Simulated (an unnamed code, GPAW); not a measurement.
## Cutoff, mesh and smearing for a 2-layer slab of Li(111)

How do cutoff, mesh, smearing and the dipole layer change the work function of a 2-layer slab of Li(111)?

Calculated with GPAW 26.7.0 and the unnamed code; unnamed-code plane waves; slab in vacuum with a dipole correction, relaxation; PAW set soft_1, in the first sound run; inputs show where later runs differ.

### 1. The structure

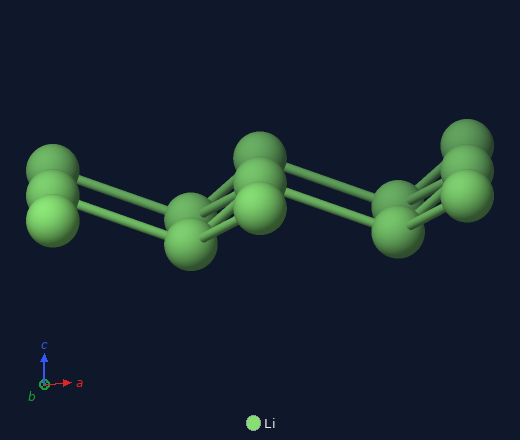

Start, viewed nearly edge on; lithium green. 2×2×1 cells are drawn. Bonds to atoms that aren't drawn are left out. Some periodic images of atoms are drawn too.

The cell holds 2 atoms: 2 Li. Cell: a = 4.936 Å, b = 4.936 Å, c = 17.007 Å, α = 90.0°, β = 90.0°, γ = 60.0°. Vacuum lies along c.

### 2. Relaxation

Forces are removed first; all later runs use this geometry. The lowest 1 atoms are held at bulk positions and keep their forces.

Contents of input.yaml:

```yaml
crystal:
  lattice:
    - [4.9356053327, 0.0, 0.0]
    - [2.4678026663, 4.2743596012, 0.0]
    - [0.0, 0.0, 17.0074762197]
  atoms:
    - { symbol: Li, position: [0.6666666667, 0.6666666667, 0.4703813721] }
    - { symbol: Li, position: [0.0, 0.0, 0.5296186279] }
kpoints:
  mp_grid: { grid: [8, 8, 1] }
hamiltonian:
  xc: pbe
  pseudopotentials: { kind: paw, paw: { folder: soft_1 } }
scf:
  occupations: { method: fermi_dirac, width: 0.1 }
efield:
  axis: 3
  dipole_correction: true
  ramp_width: 0.05
relax:
  f_tol: 0.02
  max_steps: 60
  constraints: [{ sites: [0] }]
output:
  write_potential: true
  write_density: true
  volumetric_format: npy
```

Command:

```console
> dft run input.yaml --threads 4 --pin off --max-ram 8192MiB --backend cpu --events-out ev --progress --plain --runs-dir out
```

Numbers of over 12 decimals in the logs are rounded to 6 here.

The log of the run:

```text
Engine: dft, x86_64-unknown-linux-gnu
Pseudopotentials: kind: paw
Pseudopotential: Li, paw, valence charge 3, recommended cutoff 420 eV (normal), soft_1/Li.paw
Functional definition: PBE
  parameter kappa = 0.804
  parameter beta = 0.066725
  exchange = pbe_x(kappa = kappa, mu = beta*pi^2/3)
  correlation = pbe_c(beta = beta)
Crystal: 2 atoms, lattice volume = 358.799 Å³
Basis set: ecut = 420 eV, 6999 PW (Γ), exchange–correlation on 72×72×240 points (8 copies of the dense FFT grid, shifted against one another)
Bands: 7, of which v1, the nominal top of the filled ones, is band 3 counted from 1 (2 counted from 0)
Symmetry: 6 space group operations
k-points: 10 of 64 (time reversal used)
Non-local potential: Li, projectors of the file, l = 0: 3, l = 1: 2, l = 2: 1
PAW form: soft (Blöchl's): semilocal exchange-correlation on the pseudo side does not see the compensation charge
PAW one-centre angular grid: Li, 110 points (default); XC on 96 Gauss nodes
Initial density: superposition of atomic densities (neutral atoms: chi_scale 0, normalization atom)
Initial wavefunctions: pseudopotential atomic-orbital guess
Functional: x = pbe(κ = 0.804, μ = 0.219515), c = pbe(β = 0.066725)
SCF iter   1: F=—  HF=-407.939530 eV  |F-HF|=—  |Δ(HF+E_count)|=         —  Δρ=3.30e-3  dr2=2.37e-1  ethr=3.10e-3  p=0.000 e·Å  D=7.10e-15 V/Å  ΔV_dip=-0.00 eV  dr2_dipole=2.16e-9  V_vac-E_F(+/−)=4.07/4.07 eV  ⟨swp⟩=6.8  Hψ=681  notcnv=0
efield: sawtooth ramp at fractional position 0.9750 (placed from the atoms, in the widest stretch of the axis that holds none; the zero of the levels goes with the place), width 0.0500; the density the first Hamiltonian is built on has a dipole p = 0.000 e·Å; the dipole correction subtracts the counter field D = 7.10e-15 V/Å, which shifts the + side's vacuum level by -0.00 eV against the − side's; the planar-averaged density in the ramp window peaks in size at 3.9e-7 e/Å³
preconditioner: auto → LDOS  [insulator: Δε(μ)=0.273 eV  Ē_g=2.989 eV  σ=0.100 eV  W_gap=0.57  n_scr=6 (ndim 8)  ℏωp=2.8 eV  f_vac=0.573  D(μ)=1.14/eV (n_scr^D=4)  ε∞_Penn≈1.9  β→1.0]
SCF iter   2: F=—  HF=-407.869387 eV  |F-HF|=—  |Δ(HF+E_count)|=   7.01e-2  Δρ=1.06e-3  dr2=1.59e-2  ethr=3.10e-3  p=-0.000 e·Å  D=-2.03e-5 V/Å  ΔV_dip=0.00 eV  dr2_dipole=6.27e-9  V_vac-E_F(+/−)=3.16/3.16 eV  ⟨swp⟩=2.0  Hψ=182  notcnv=0
SCF iter   3: F=—  HF=-407.874483 eV  |F-HF|=—  |Δ(HF+E_count)|=   5.10e-3  Δρ=1.80e-4  dr2=3.92e-4  ethr=2.65e-4  p=0.000 e·Å  D=1.09e-5 V/Å  ΔV_dip=-0.00 eV  dr2_dipole=2.46e-9  V_vac-E_F(+/−)=2.92/2.92 eV  ⟨swp⟩=2.3  Hψ=137  notcnv=0
SCF iter   4: F=—  HF=-407.874676 eV  |F-HF|=—  |Δ(HF+E_count)|=   1.94e-4  Δρ=3.50e-5  dr2=1.02e-5  ethr=6.53e-6  p=-0.000 e·Å  D=-6.07e-6 V/Å  ΔV_dip=0.00 eV  dr2_dipole=8.30e-10  V_vac-E_F(+/−)=2.89/2.89 eV  ⟨swp⟩=2.0  Hψ=81  notcnv=0
SCF iter   5: F=-407.874691 eV  HF=-407.874690 eV  |F-HF|=6.93e-7  |Δ(HF+E_count)|=   1.37e-5  Δρ=6.49e-6  dr2=3.08e-7  ethr=1.67e-7  p=0.000 e·Å  D=4.07e-6 V/Å  ΔV_dip=-0.00 eV  dr2_dipole=3.81e-10  V_vac-E_F(+/−)=2.89/2.89 eV  ⟨swp⟩=8.4  Hψ=340  notcnv=0
SCF 1 converged in 5 iterations: F = -407.874691 eV  dr2 = 3.08e-7
  greatest PAW one-centre occupation: 1.000 electrons in one spin orbital (limit 2), on the Li atom at site 1 (counted from 0), in its partial waves of l = 0
relax step   1: F+E_penalty+E_count = -407.87469071 eV  Δ(F+E_penalty+E_count) = +0.000e0 eV  max|allowed force component| = 1.529e-1 eV/Å  Δτ_max = 0.0000 Å  (5 SCF iters, dr2 threshold 1.00e-5 eV, accepted)
Initial density: handed on by an earlier stage of this run
Initial wavefunctions: those handed on with the density
iter 1 solved again at ethr=1.76e-4 eV; its pass at ethr=3.10e-3 eV (dr2=1.06e-2 eV) is discarded
SCF iter   1: F=—  HF=-407.898083 eV  |F-HF|=—  |Δ(HF+E_count)|=         —  Δρ=7.52e-4  dr2=1.07e-2  ethr=1.76e-4  p=0.000 e·Å  D=4.93e-6 V/Å  ΔV_dip=-0.00 eV  dr2_dipole=1.45e-3  V_vac-E_F(+/−)=2.84/2.84 eV  ⟨swp⟩=1.0  Hψ=574  notcnv=0
efield: sawtooth ramp at fractional position 0.9750 (handed on by an earlier solve), width 0.0500; the density the first Hamiltonian is built on has a dipole p = 0.000 e·Å; the dipole correction subtracts the counter field D = 4.93e-6 V/Å, which shifts the + side's vacuum level by -0.00 eV against the − side's; the planar-averaged density in the ramp window peaks in size at 1.1e-6 e/Å³
preconditioner: auto → LDOS  [insulator: Δε(μ)=0.271 eV  Ē_g=2.826 eV  σ=0.100 eV  W_gap=0.56  n_scr=6 (ndim 8)  ℏωp=2.8 eV  f_vac=0.618  D(μ)=1.13/eV (n_scr^D=4)  ε∞_Penn≈2.0  β→1.0]
SCF iter   2: F=—  HF=-407.897701 eV  |F-HF|=—  |Δ(HF+E_count)|=   3.82e-4  Δρ=2.47e-4  dr2=9.66e-4  ethr=1.76e-4  p=-0.011 e·Å  D=-5.73e-3 V/Å  ΔV_dip=0.10 eV  dr2_dipole=2.75e-4  V_vac-E_F(+/−)=2.82/2.72 eV  ⟨swp⟩=2.2  Hψ=94  notcnv=0
SCF iter   3: F=—  HF=-407.898031 eV  |F-HF|=—  |Δ(HF+E_count)|=   3.30e-4  Δρ=8.97e-5  dr2=1.34e-4  ethr=1.61e-5  p=-0.001 e·Å  D=-5.82e-4 V/Å  ΔV_dip=0.01 eV  dr2_dipole=9.99e-6  V_vac-E_F(+/−)=2.76/2.75 eV  ⟨swp⟩=2.1  Hψ=95  notcnv=0
SCF iter   4: F=—  HF=-407.898079 eV  |F-HF|=—  |Δ(HF+E_count)|=   4.87e-5  Δρ=2.86e-5  dr2=8.82e-6  ethr=2.24e-6  p=-0.001 e·Å  D=-3.76e-4 V/Å  ΔV_dip=0.01 eV  dr2_dipole=3.57e-8  V_vac-E_F(+/−)=2.75/2.75 eV  ⟨swp⟩=2.0  Hψ=81  notcnv=0
SCF iter   5: F=-407.898083 eV  HF=-407.898083 eV  |F-HF|=1.55e-7  |Δ(HF+E_count)|=   3.57e-6  Δρ=4.94e-6  dr2=2.53e-7  ethr=2.43e-8  p=-0.000 e·Å  D=-8.10e-5 V/Å  ΔV_dip=0.00 eV  dr2_dipole=1.13e-9  V_vac-E_F(+/−)=2.75/2.75 eV  ⟨swp⟩=8.3  Hψ=348  notcnv=0
SCF 2 converged in 5 iterations: F = -407.898083 eV  dr2 = 2.53e-7
relax step   2: F+E_penalty+E_count = -407.89808314 eV  Δ(F+E_penalty+E_count) = -2.339e-2 eV  max|allowed force component| = 8.280e-2 eV/Å  Δτ_max = 0.1950 Å  (5 SCF iters, dr2 threshold 1.46e-6 eV, accepted)
SCF iter   1: F=—  HF=-407.905701 eV  |F-HF|=—  |Δ(HF+E_count)|=         —  Δρ=7.70e-4  dr2=1.07e-2  ethr=1.79e-3  p=-0.000 e·Å  D=-8.14e-5 V/Å  ΔV_dip=0.00 eV  dr2_dipole=1.53e-3  V_vac-E_F(+/−)=2.69/2.69 eV  ⟨swp⟩=3.3  Hψ=395  notcnv=0
efield: sawtooth ramp at fractional position 0.9750 (handed on by an earlier solve), width 0.0500; the density the first Hamiltonian is built on has a dipole p = -0.000 e·Å; the dipole correction subtracts the counter field D = -8.14e-5 V/Å, which shifts the + side's vacuum level by +0.00 eV against the − side's; the planar-averaged density in the ramp window peaks in size at 6.1e-7 e/Å³
preconditioner: auto → LDOS  [insulator: Δε(μ)=0.255 eV  Ē_g=2.777 eV  σ=0.100 eV  W_gap=0.54  n_scr=6 (ndim 8)  ℏωp=2.8 eV  f_vac=0.609  D(μ)=1.15/eV (n_scr^D=4)  ε∞_Penn≈2.0  β→1.0]
SCF iter   2: F=—  HF=-407.905352 eV  |F-HF|=—  |Δ(HF+E_count)|=   3.49e-4  Δρ=2.29e-4  dr2=6.41e-4  ethr=1.79e-4  p=-0.009 e·Å  D=-4.65e-3 V/Å  ΔV_dip=0.08 eV  dr2_dipole=1.39e-4  V_vac-E_F(+/−)=2.68/2.60 eV  ⟨swp⟩=2.0  Hψ=168  notcnv=0
SCF iter   3: F=—  HF=-407.905696 eV  |F-HF|=—  |Δ(HF+E_count)|=   3.44e-4  Δρ=8.36e-5  dr2=1.19e-4  ethr=1.07e-5  p=-0.001 e·Å  D=-7.47e-4 V/Å  ΔV_dip=0.01 eV  dr2_dipole=8.20e-6  V_vac-E_F(+/−)=2.63/2.62 eV  ⟨swp⟩=2.1  Hψ=96  notcnv=0
SCF iter   4: F=—  HF=-407.905736 eV  |F-HF|=—  |Δ(HF+E_count)|=   3.96e-5  Δρ=3.99e-5  dr2=1.47e-5  ethr=1.98e-6  p=-0.001 e·Å  D=-5.36e-4 V/Å  ΔV_dip=0.01 eV  dr2_dipole=8.06e-8  V_vac-E_F(+/−)=2.62/2.61 eV  ⟨swp⟩=2.0  Hψ=85  notcnv=0
SCF iter   5: F=—  HF=-407.905742 eV  |F-HF|=—  |Δ(HF+E_count)|=   6.58e-6  Δρ=9.47e-6  dr2=8.01e-7  ethr=2.45e-7  p=-0.000 e·Å  D=-1.94e-4 V/Å  ΔV_dip=0.00 eV  dr2_dipole=2.00e-8  V_vac-E_F(+/−)=2.62/2.61 eV  ⟨swp⟩=2.0  Hψ=83  notcnv=0
SCF iter   6: F=-407.905743 eV  HF=-407.905743 eV  |F-HF|=2.14e-8  |Δ(HF+E_count)|=   7.72e-7  Δρ=1.67e-6  dr2=2.16e-8  ethr=7.14e-9  p=-0.000 e·Å  D=-3.10e-5 V/Å  ΔV_dip=0.00 eV  dr2_dipole=3.01e-10  V_vac-E_F(+/−)=2.61/2.61 eV  ⟨swp⟩=7.5  Hψ=332  notcnv=0
SCF 3 converged in 6 iterations: F = -407.905743 eV  dr2 = 2.16e-8
  greatest PAW one-centre occupation: 1.000 electrons in one spin orbital (limit 2), on the Li atom at site 0 (counted from 0), in its partial waves of l = 0
relax step   3: F+E_penalty+E_count = -407.90574289 eV  Δ(F+E_penalty+E_count) = -7.660e-3 eV  max|allowed force component| = 6.434e-3 eV/Å  Δτ_max = 0.1950 Å  (6 SCF iters, dr2 threshold 4.29e-7 eV, accepted)
iter 1 solved again at ethr=3.57e-10 eV; its pass at ethr=3.10e-3 eV (dr2=2.14e-8 eV) is discarded
SCF iter   1: F=—  HF=-407.905742 eV  |F-HF|=—  |Δ(HF+E_count)|=         —  Δρ=1.67e-6  dr2=2.14e-8  ethr=3.57e-10  p=-0.000 e·Å  D=-3.10e-5 V/Å  ΔV_dip=0.00 eV  dr2_dipole=2.78e-10  V_vac-E_F(+/−)=2.61/2.61 eV  ⟨swp⟩=1.0  Hψ=380  notcnv=0
efield: sawtooth ramp at fractional position 0.9750 (handed on by an earlier solve), width 0.0500; the density the first Hamiltonian is built on has a dipole p = -0.000 e·Å; the dipole correction subtracts the counter field D = -3.10e-5 V/Å, which shifts the + side's vacuum level by +0.00 eV against the − side's; the planar-averaged density in the ramp window peaks in size at 9.8e-7 e/Å³
preconditioner: auto → LDOS  [insulator: Δε(μ)=0.258 eV  Ē_g=2.771 eV  σ=0.100 eV  W_gap=0.54  n_scr=6 (ndim 8)  ℏωp=2.8 eV  f_vac=0.615  D(μ)=1.16/eV (n_scr^D=4)  ε∞_Penn≈2.0  β→1.0]
SCF iter   2: F=-407.905743 eV  HF=-407.905743 eV  |F-HF|=2.55e-9  |Δ(HF+E_count)|=   1.17e-6  Δρ=5.05e-7  dr2=2.78e-9  ethr=3.57e-10  p=-0.000 e·Å  D=-1.11e-5 V/Å  ΔV_dip=0.00 eV  dr2_dipole=7.89e-11  V_vac-E_F(+/−)=2.61/2.61 eV  ⟨swp⟩=6.6  Hψ=271  notcnv=0
SCF 4 converged in 2 iterations: F = -407.905743 eV  dr2 = 2.78e-9
relax step   4: F+E_penalty+E_count = -407.90574289 eV  Δ(F+E_penalty+E_count) = -3.246e-9 eV  max|allowed force component| = 6.401e-3 eV/Å  Δτ_max = 0.0000 Å  (2 SCF iters, accepted)
NSCF: frozen V_eff on 10 k-points
the band table was solved once a step of the walk had ended and its energy, with any forces and stress, was formed, with the checks that follow a solve (835 applications of the Hamiltonian). They found nothing against the state; the energy, forces and stress were not computed again (output.eigenvalues in the input reference)
WARN: The output density's exchange-correlation potential varies sharply where the density is thin. Do not read a vacuum level from v_tot or v_xc, or from such a field of the output density. On a cell that repeats whose density bears no net charge and no dipole along the vacuum's axis use v_es (v_loc + v_h of the components); under efield.dipole_correction with no amplitude use v_es + v_field, which holds any externa [...]
SCF converged after 2 iterations
Free energy (F): -407.905743 eV
Harris-Foulkes:  -407.905743 eV  (|F-HF|=2.55e-9)
Internal energy: -407.865721 eV  (E = F + TS)
E sigma→0 (E₀):  -407.885732 eV
Entropy (-TS):   -0.040022 eV (-20.011 meV/atom)
Fermi energy:    -2.085681 eV
Dipole field:    D = -0.000002 V/Å  (p = -0.000004 e·Å, saw-weighted, corrected)
Work function:   Φ+ = 2.6140 eV   Φ− = 2.6140 eV
Levels:          The Fermi level and band energies are counted from a zero that moves with the ramp; work functions are not
--- Per-component energies (eV) ---
  E_band       = -207.115008
  E_kinetic    = 28.326562
  E_local      = -626.171257  (includes V_loc(G=0)·N_el)
  E_nonlocal   = -40.110920
  E_hartree    = 241.683367
  E_xc         = -14.209705
  E_vxc        = -18.261410  (∫ρ·V_xc dr)
  E_paw        = -47.763067  (= ΣΔE_a)
  E_vpaw       = -34.264763  (= ΣTr[D̂ρ^β])
  E_aug_tail   = 0.000518  (compensation charges beyond the density's cutoff)
  E_efield     = 0.000000  (sawtooth field / dipole correction)
  E_vefield    = 0.000003  (∫n·V_field dr)
  E_ewald      = 50.378782
  E_smearing   = -0.040022  (= −TS)
  E_closure    = 0.000000  (closes the sum)
  Σ components = -407.905743   (vs F -407.905743, Δ=0.00e0)
--- Forces (eV/Å), atoms counted from 1 ---
  atom   1  Li    -0.00000000    -0.00000000     0.00638180
  atom   2  Li     0.00000000     0.00000000    -0.00640136
  max |Σ_I F_I| component: 1.96e-5 eV/Å
--- Band table (eV; the first three rows and the last of 10) ---
  k-point 0: bands = ["-50.2649", "-50.2596", "-3.9854", "-1.8582", "-0.1872", "0.8714", "0.8771"]
  k-point 1: bands = ["-50.2647", "-50.2597", "-3.8779", "-1.7427", "-0.0681", "0.8589", "0.9946"]
  k-point 2: bands = ["-50.2642", "-50.2602", "-3.5558", "-1.4079", "-0.1991", "0.2783", "0.7506"]
  k-point 9: bands = ["-50.2626", "-50.2618", "-2.0102", "-1.9359", "-1.1393", "0.1742", "0.4639"]
--- Relaxed structure (4 steps of the walk, 4 accepted, 0 SCFs on fresh bases) ---
  F+E_penalty+E_count = -407.90574289 eV   max|allowed force component| = 6.401e-3 eV/Å
  atoms:
    - { symbol: Li, position: [0.666667, 0.666667, 0.4703813721] }
    - { symbol: Li, position: [-1.6883113105382967e-18, 3.3766226211108003e-18, 0.552550] }
```

It took 7.7 s on 4 threads of Intel Xeon Platinum 8488C (Sapphire Rapids), shared host; peak memory 0.57 GiB; 8 s of CPU time.

The steps of the relaxation:

```tsv
step	energy less that of the first step (eV)	largest force component (eV/Å)
1	0.0000	0.1529
2	-0.0234	0.0828
3	-0.0311	0.0064
4	-0.0311	0.0064
```

The run keeps the 6 symmetry operations that it works with, so distortions that break them were not tested.

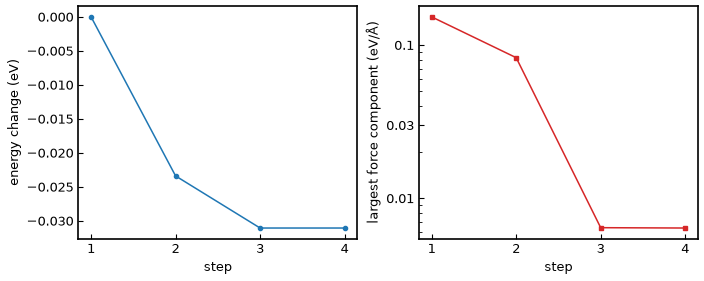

Energy and largest force along the relaxation.

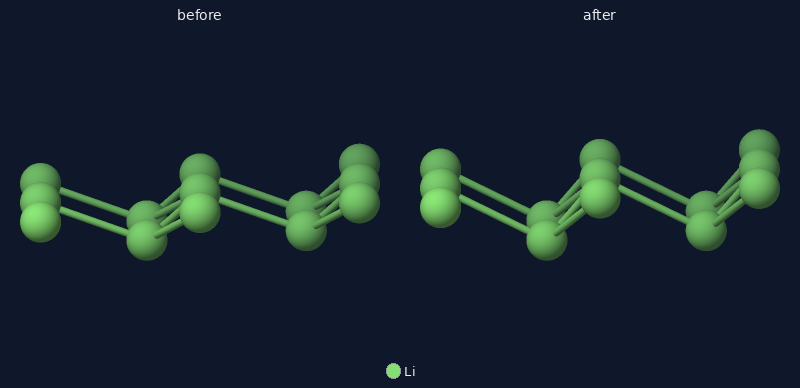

Before and after, at one scale. Bonds to atoms that aren't drawn are left out.

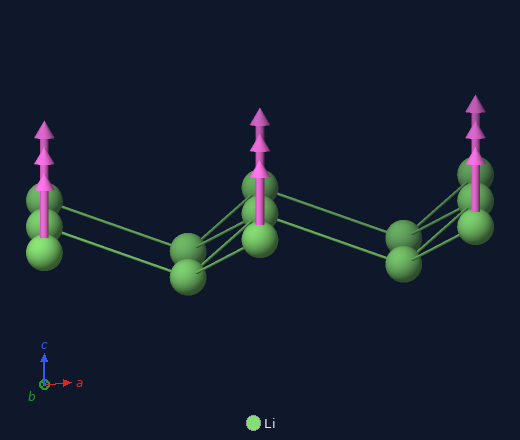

Displacements in the relaxation, exaggerated; the longest in the cell stands for 0.39 Å. Bonds to atoms that aren't drawn are left out. 2×2×1 cells are drawn. Some periodic images of atoms are drawn too.

The atoms that moved most (Å):

```tsv
atom	dx	dy	dz	length
Li2	0.000	0.000	0.390	0.390
```

Final coordinates:

```xyz
2
Lattice="4.9356 0.0000 0.0000 2.4678 4.2744 0.0000 0.0000 0.0000 17.0075" Properties=species:S:1:pos:R:3
Li    4.9356    2.8496    8.0000
Li    0.0000    0.0000    9.3975
```

Numbers from this step:

| Item | Value |
| --- | --- |
| free energy | -407.9057 eV |
| smearing term TS | 0.04002 eV |
| symmetry operations | 6 |
| upper work function | 2.614 eV |
| lower work function | 2.614 eV |
| dipole along the normal | -4.39e-6 e·Å |
| dipole field | -2.21e-6 V/Å |
| vacuum level above | 0.5283 eV |
| vacuum level below | 0.5283 eV |

Table of electrostatic potential energy of an electron (with the applied field's), less the Fermi level, planar mean by z:

```tsv
z (Å)	electrostatic potential energy of an electron (with the applied field's), less the Fermi level, planar mean (eV)
0	2.61
2	2.61
4	2.61
6	2.49
8	-0.667
10	1.03
12	2.57
14	2.61
16	2.61
```

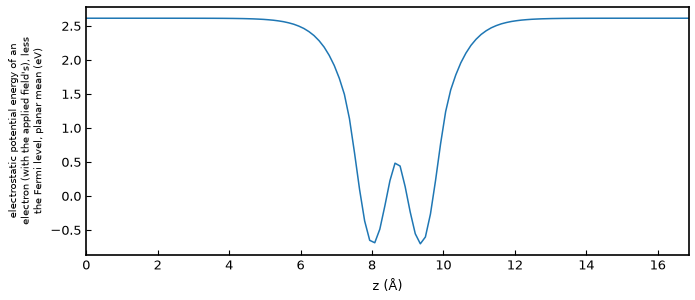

Electrostatic potential energy of an electron (with the applied field's), less the Fermi level, planar mean against z.

The valence density, planar mean by z:

```tsv
z (Å)	valence density, planar mean (e/Å³)
2	6.6e-7
4	5.6e-5
6	0.00240
8	0.184
10	0.0226
12	8.2e-4
14	1.7e-5
```

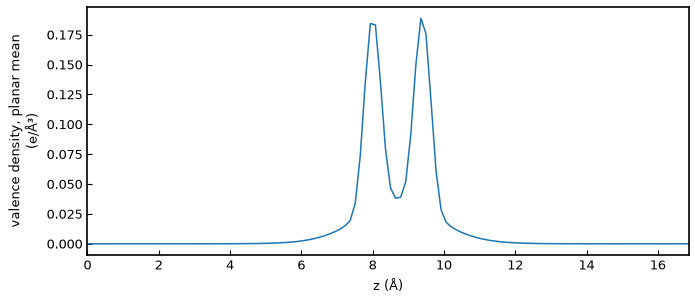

Valence density, planar mean against z.

The relaxation lowered the energy of the cell by 0.0311 eV.

[end of part 1 of 2]

[Logs are printed without paths, hosts, clocks, repeated set-up lines and the standing remarks that a program may print on its own settings, such as how far it seeks lower states.]

[Hosts, paths, dates, database ids (printed as entryN), source tags and the programs' standing remarks are cut or masked in the printed files.]
